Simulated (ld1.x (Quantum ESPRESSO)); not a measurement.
# A PAW potential for nickel, from input to tests

Task: generate the file, and judge it by its errors in other configurations, its logarithmic derivatives, its ghosts and its cutoff.

Method: ld1.x (Quantum ESPRESSO) 7.5, PBE, scalar-relativistic.

## (1) Starting point

The settings as typed:

| Item | Value |
| --- | --- |
| element | nickel (Ni, Z = 28) |
| type | PAW |
| frozen core | [Ar] |
| valence charge | 10 |
| reference configuration | 3d8 4s1 4p0 (charge +1) |
| partial waves | 4s (bound): rcut 1.45, rcutus 1.80 bohr; 4s channel at -0.6 Ry: rcut 1.45, rcutus 1.80 bohr; 4p (bound, empty): rcut 1.35, rcutus 1.90 bohr; 4p channel at 0.05 Ry: rcut 1.35, rcutus 1.90 bohr; 3d (bound): rcut 1.05, rcutus 1.15 bohr; 3d channel at -0.95 Ry: rcut 1.05, rcutus 1.15 bohr |
| local potential | all-electron potential smoothed inside 1.05 bohr (lloc = -1) |
| core correction | Bessel-smoothed model core inside 0.55 bohr |
| augmentation charge | BESSEL, radius 0.75 bohr |

An earlier all-electron run gives the scale for the radii.

All-electron outer shells of the reference configuration (PBE, scalar-relativistic, ld1.x):

| shell | level (eV) | outermost node (bohr) | outermost maximum (bohr) |
| --- | --- | --- | --- |
| 3s | -120.17 | 0.30 | 0.64 |
| 3p | -80.51 | 0.27 | 0.65 |
| 3d | -17.92 | – | 0.63 |
| 4s | -13.18 | 0.92 | 2.13 |
| 4p | -7.58 | 0.99 | 2.70 |

## (2) Generating the potential

Input file Ni.in:

```
 &input
   title='Ni', zed=28., rel=1, dft='PBE', iswitch=3,
   config='[Ar] 3d8 4s1 4p0',
   nld=3, rlderiv=2.05, eminld=-3.0, emaxld=5.0, deld=0.02
 /
 &inputp
   pseudotype=3, lpaw=.true., tm=.true., lloc=-1, rcloc=1.05,
   nlcc=.true., new_core_ps=.true., rcore=0.55,
   which_augfun='BESSEL', rmatch_augfun=0.75,
   file_pseudopw='Ni.UPF', file_wfcaegen='ae.wfc', file_wfcncgen='nc.wfc', file_beta='beta', file_chi='chi', file_wfcusgen='us.wfc'
 /
6
4S  1  0   1.00   0.00  1.45  1.80  0.0
4S  1  0   0.00  -0.60  1.45  1.80  0.0
4P  2  1   0.00   0.00  1.35  1.90  0.0
4P  2  1   0.00   0.05  1.35  1.90  0.0
3D  3  2   8.00   0.00  1.05  1.15  0.0
3D  3  2   0.00  -0.95  1.05  1.15  0.0
 &test
   configts(1)='3d8 4s1 4p0'
 /
```

Launch:

```bash
$ ld1.x < Ni.in > Ni.out
```

Output in Ni.out (without the banner and most projector matrices):

```text
     Program LD1 v.7.5
     --------------------------- All-electron run ----------------------------

     Ni
     scalar relativistic calculation

     atomic number is 28.00
     dft =PBE   lsd =0 sic =0 latt =0  beta=0.20 tr2=1.0E-14
     Exchange-correlation= PBE
                           (   1   4   3   4   0   0   0)
     mesh =1195 r(mesh) =  98.77016 a.u. xmin = -7.00 dx = 0.01250
     1 Ry =  13.60569312 eV, c = 137.03599908

     n l     nl                  e(Ry)          e(Ha)          e(eV)
     1 0     1S 1( 2.00)      -604.2594      -302.1297     -8221.3681
     2 0     2S 1( 2.00)       -72.8221       -36.4111      -990.7952
     2 1     2P 1( 6.00)       -62.7431       -31.3715      -853.6627
     3 0     3S 1( 2.00)        -8.8322        -4.4161      -120.1677
     3 1     3P 1( 6.00)        -5.9174        -2.9587       -80.5105
     3 2     3D 1( 8.00)        -1.3174        -0.6587       -17.9241
     4 0     4S 1( 1.00)        -0.9690        -0.4845       -13.1838
     4 1     4P 1( 0.00)        -0.5573        -0.2787        -7.5825

     final scf error:  6.5E-15 reached in  30 iterations

     Etot =   -3040.392221 Ry,   -1520.196111 Ha,  -41366.643535 eV

     Ekin =    3082.650373 Ry,    1541.325186 Ha,   41941.594975 eV
     Encl =   -7279.716439 Ry,   -3639.858220 Ha,  -99045.587898 eV
     Eh   =    1282.736655 Ry,     641.368328 Ha,   17452.521292 eV
     Exc  =    -126.062810 Ry,     -63.031405 Ha,   -1715.171904 eV

     normalization and overlap integrals

     s(1S/1S) =  1.000000  <r> =   0.0541  <r2> =    0.0039  r(max) =   0.0353
     s(2S/2S) =  1.000000  <r> =   0.2449  <r2> =    0.0708  r(max) =   0.2055
     s(2P/2P) =  1.000000  <r> =   0.2153  <r2> =    0.0569  r(max) =   0.1641
     s(3S/3S) =  1.000000  <r> =   0.7404  <r2> =    0.6333  r(max) =   0.6410
     s(3P/3P) =  1.000000  <r> =   0.7789  <r2> =    0.7166  r(max) =   0.6491
     s(3D/3D) =  1.000000  <r> =   0.9910  <r2> =    1.3076  r(max) =   0.6331
     s(4S/4S) =  1.000000  <r> =   2.5428  <r2> =    7.4295  r(max) =   2.1282
     s(4P/4P) =  1.000000  <r> =   3.2859  <r2> =   12.5165  r(max) =   2.6988

     ------------------------ End of All-electron run ------------------------

     --------------------- Generating PAW atomic setup --------------------

      Generating local potential from pseudized AE potential:
      Matching radius rcloc =   1.0500

      Local pseudo, rcloc= 1.044 Estimated cut-off energy=    22.44 Ry

      Computing core charge for nlcc:

       r > 0.55 : true rho core
      Core charge pseudized with two Bessel functions
      Integrated core pseudo-charge :   9.03
      Wfc-us  4S rcutus= 1.809  Estimated cut-off energy=    12.81 Ry
      Wfc-us  4S rcutus= 1.809  Estimated cut-off energy=    13.24 Ry
      Wfc-us  4P rcutus= 1.902  Estimated cut-off energy=    19.36 Ry
      Wfc-us  4P rcutus= 1.902  Estimated cut-off energy=    20.04 Ry
      Wfc-us  3D rcutus= 1.153  Estimated cut-off energy=    86.45 Ry
      Wfc-us  3D rcutus= 1.153  Estimated cut-off energy=    88.43 Ry

     Required augmentation: BESSEL   radius:    0.750000
     Suggested rho cutoff for augmentation: 174.58 Ry

     Estimated PAW energy = -184.521872 Ryd

     The PAW screened D coefficients
     0.55435     0.61726     0.00000     0.00000     0.00000     0.00000
     0.61726     0.68712     0.00000     0.00000     0.00000     0.00000
     0.00000     0.00000     0.17298     0.28031     0.00000     0.00000
     0.00000     0.00000     0.28031     0.45221     0.00000     0.00000
     0.00000     0.00000     0.00000     0.00000    -2.19868    -1.31117
     0.00000     0.00000     0.00000     0.00000    -1.31117    -0.78059

     The PAW descreened D coefficients (US)
     0.32204     0.31820     0.00000     0.00000     0.00000     0.00000
     0.31820     0.31175     0.00000     0.00000     0.00000     0.00000
     0.00000     0.00000     0.34037     0.45016     0.00000     0.00000
     0.00000     0.00000     0.45016     0.58514     0.00000     0.00000
     0.00000     0.00000     0.00000     0.00000     5.50415     3.44495
     0.00000     0.00000     0.00000     0.00000     3.44495     2.15550

     ------------------- End of pseudopotential generation -------------------

     [... the all-electron block is printed once more ...]


     Computing logarithmic derivative in   2.06280
     Computing logarithmic derivative in   2.06280
     Computing the partial wave expansion
     R is outside the sphere for l=    0 j= 0.00
     R is outside the sphere for l=    0 j= 0.00
     R is outside the sphere for l=    1 j= 0.00
     R is outside the sphere for l=    1 j= 0.00
     R is outside the sphere for l=    2 j= 0.00
     R is outside the sphere for l=    2 j= 0.00

     ---------------------- Testing the pseudopotential ----------------------

     Ni
     scalar relativistic calculation

     atomic number is 28.00   valence charge is 10.00
     dft = SLA  PW   PBX  PBC   lsd =0 sic =0 latt =0  beta=0.20 tr2=1.0E-14
     mesh =1195 r(mesh) =  98.77016 xmin = -7.00 dx = 0.01250

     n l     nl             e AE (Ry)        e PS (Ry)    De AE-PS (Ry)
     3 2     3D   1( 8.00)       -1.31740       -1.31741        0.00001
     1 0     4S   1( 1.00)       -0.96899       -0.96899        0.00000
     2 1     4P   1( 0.00)       -0.55731       -0.55731       -0.00000

     eps = 1.5E-15  iter =  4

     Etot =   -3040.392221 Ry,   -1520.196111 Ha,  -41366.643535 eV
     Etotps =  -184.521905 Ry,     -92.260953 Ha,   -2510.548418 eV

     Ekin =     148.251730 Ry,      74.125865 Ha,    2017.067537 eV
     Encl =    -274.929541 Ry,    -137.464770 Ha,   -3740.606959 eV
     Ehrt =      68.218688 Ry,      34.109344 Ha,     928.162537 eV
     Ecxc =    -126.062783 Ry,     -63.031391 Ha,   -1715.171534 eV
     (Ecc =     -17.703004 Ry,      -8.851502 Ha,    -240.861642 eV)

     ---------------------- End of pseudopotential test ----------------------
```

Run time: 1.4 s. Hardware: 1 thread of Neoverse-V1, shared host. (Generation and the later configuration tests together.)

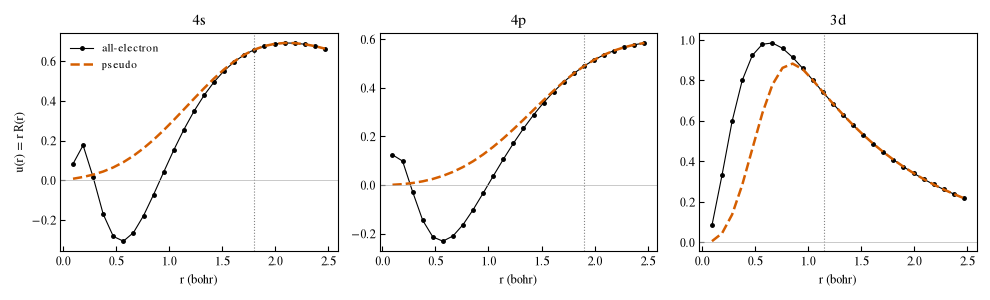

All-electron and pseudo partial waves (4s, 4p, 3d), with the matching radii dotted. The curves join 26 sampled radii, too few to resolve the innermost nodes.

## (3) Configuration tests

Input file Ni.test.in:

```
 &input
   title='Ni', zed=28., rel=1, dft='PBE', iswitch=2,
   config='[Ar] 3d8 4s1 4p0'
 /
 &test
   file_pseudo='Ni.UPF', nconf=8,
   configts(1)='3d8 4s1 4p0',
   configts(2)='3d8 4s2 4p0',
   configts(3)='3d8 4s0 4p0',
   configts(4)='3d7 4s0 4p0',
   configts(5)='3d8 4s0 4p2',
   configts(6)='3d8 4s1.5 4p0',
   configts(7)='3d8 4s0 4p1',
   configts(8)='3d9 4s0 4p0'
 /
```

Launch:

```bash
$ ld1.x < Ni.test.in > Ni.test.out
```

Ni.test.out, the pseudopotential blocks:

```text
     ---------------------- Testing the pseudopotential ----------------------

     Ni
     scalar relativistic calculation

     atomic number is 28.00   valence charge is 10.00
     dft =SLA  PW   PBX  PBC   lsd =0 sic =0 latt =0  beta=0.20 tr2=1.0E-14
     mesh =1195 r(mesh) =  98.77016 xmin = -7.00 dx = 0.01250

     n l     nl             e AE (Ry)        e PS (Ry)    De AE-PS (Ry)
     3 2     3D   1( 8.00)       -1.31740       -1.31741        0.00001
     1 0     4S   1( 1.00)       -0.96899       -0.96899        0.00000
     2 1     4P   1( 0.00)       -0.55731       -0.55731       -0.00000

     eps = 1.5E-15  iter =  4

     Etot =   -3040.392221 Ry,   -1520.196111 Ha,  -41366.643535 eV
     Etotps =  -184.521905 Ry,     -92.260953 Ha,   -2510.548418 eV

     Ekin =     148.251730 Ry,      74.125865 Ha,    2017.067537 eV
     Encl =    -274.929541 Ry,    -137.464770 Ha,   -3740.606959 eV
     Ehrt =      68.218688 Ry,      34.109344 Ha,     928.162537 eV
     Ecxc =    -126.062783 Ry,     -63.031391 Ha,   -1715.171534 eV
     (Ecc =     -17.703004 Ry,      -8.851502 Ha,    -240.861642 eV)

     ---------------------- End of pseudopotential test ----------------------
```

7 tests gave no usable energy difference (3d8 4s2 4p0; 3d8 4s0 4p0; 3d7 4s0 4p0; 3d8 4s0 4p2; others); the test run stopped with "negative rho".

## (4) Scattering by logarithmic derivatives

Taken from the files of the generation run. The phase is arctan(r·u′/u) with u = r·R, unwrapped, with energies in Ry. A pole is an energy at which the radial function vanishes at the test radius. The pseudo phase is shifted by a multiple of π to meet the all-electron one at the reference energy. Levels narrower than the energy grid can be missing from the poles. The last column is the largest difference on the grid between −1 and +1 Ry.

| channel | radius (bohr) | reference (Ry) | poles AE | poles PS | window around the reference with phases within 0.05 rad (Ry) | largest difference near zero (rad) |
| --- | --- | --- | --- | --- | --- | --- |
| s | 2.06 | -0.97 | 2.89 | 2.86 | the whole range | 0.000 |
| p | 2.06 | -0.56 | 4.25 | 4.30 | the whole range | 0.000 |
| d | 2.06 | -1.32 | -1.05 | -1.05 | the whole range | 0.001 |

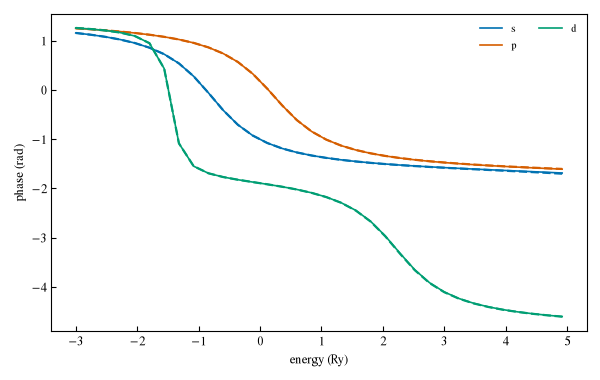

All-electron (solid) and pseudo (dashed) phases against energy.

## (5) Plane-wave convergence, by spherical Bessel functions

This step uses the generator's waves and projectors in a separate script. Basis: spherical Bessel functions vanishing at 20 bohr, q² up to the cutoff; potential fixed at the reference.

All-electron valence levels (Ry): 4s -0.9690, 4p -0.5573, 3d -1.3174. The lowest levels of each channel (Ry) by cutoff; the last column sums, over occupied levels, occupation times the distance from the level at 400 Ry. A positive value at high cutoff is not a bound level.

```
cutoff (Ry)     s #1     s #2     p #1     p #2     d #1     f #1  Σ f·Δε (mRy)
          8  -2.3476  -0.9444  -0.5579  -0.1620  -0.2268  -0.0516        8749.6
         15  -6.3854  -0.9687  -1.2354  -0.5571  -0.2316  -0.0516        8687.3
         25  -8.4391  -0.9689  -3.6237  -0.5573  -0.2339  -0.0516        8668.5
         40  -9.5154  -0.9690  -4.2637  -0.5573  -0.2437  -0.0516        8590.3
         60  -9.7709  -0.9690  -4.4398  -0.5573  -1.2504  -0.0516         535.9
         90  -9.8195  -0.9690  -4.4759  -0.5573  -1.3160  -0.0516          11.5
        100  -9.8222  -0.9690  -4.4777  -0.5573  -1.3162  -0.0516           9.7
        120  -9.8237  -0.9690  -4.4784  -0.5573  -1.3170  -0.0516           3.4
        140  -9.8238  -0.9690  -4.4786  -0.5573  -1.3173  -0.0516           0.9
        180  -9.8239  -0.9690  -4.4787  -0.5573  -1.3174  -0.0516           0.6
        400  -9.8239  -0.9690  -4.4787  -0.5573  -1.3174  -0.0516           0.0
```

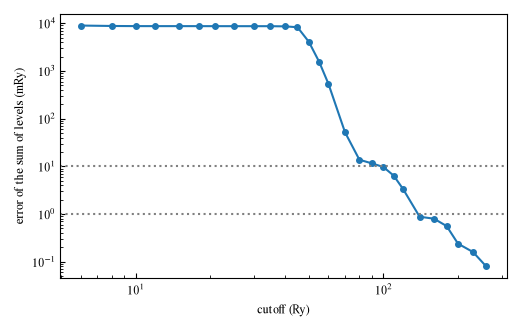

Occupation-weighted error of the valence levels against the cutoff; the dotted lines mark 10 and 1 mRy.

The sum stays within 10 mRy from 100 Ry and within 1 mRy from 140 Ry. The sum leaves out empty levels, which can need more. Ghost test: ghost states, bound below the all-electron valence or empty levels of the same l: s at -133.7 eV, p at -60.9 eV.

## (6) Results

| quantity | value |
| --- | --- |
| cutoffs for 10 and 1 mRy, occupied levels | 100 Ry and 140 Ry |
| bound ghosts | s at -133.66 eV, p at -60.94 eV |
| configuration tests | no usable energy difference |
| largest phase difference near zero energy, channels read | 0.001 rad |
| lowest eigenvalue of the overlap (Bessel basis) | 0.542 (s) |

A bound ghost (s, p) makes it unfit for use: electrons can fall into a state that the atom doesn't have. The test run broke off, so later configurations gave nothing; no test gave an energy difference. By its cutoff, 100 Ry for the looser tolerance, it is hard. The slowest occupied level is 3d: taken alone it needs 110 Ry to come within 1 mRy, against 12 Ry for 4s. Near zero energy the phases of the channels with partial waves agree within 0.001 rad.
